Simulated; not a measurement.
```xyz
8
charge 1, multiplicity 1
B    -0.2062   -0.0116    0.1745
Al    1.0430    1.1704   -0.8960
Si    0.3515   -1.3689    1.3448
H    -1.3009    0.4420    0.3291
H    -0.2580   -1.1571   -0.4192
H     1.9689    2.1540   -1.6895
H    -0.5984   -2.1333    2.1825
H     1.6386   -2.0799    1.1711
```

Describe the molecule in this file.

Formula AlBH₅Si⁺. The point group is C1. Coordination, clear cases only: 1 Al linear.

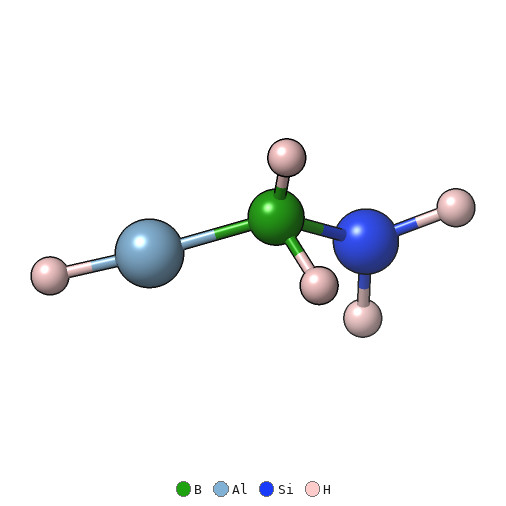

Simulated data, not a measurement (program: the program).

The r2SCAN-D4/def2-TZVPP run behind this (8 atoms in its input) took 4.4 s of wall time on 2 threads of Arm Neoverse V1. The host was shared, so the time is rough. The program was a development build.
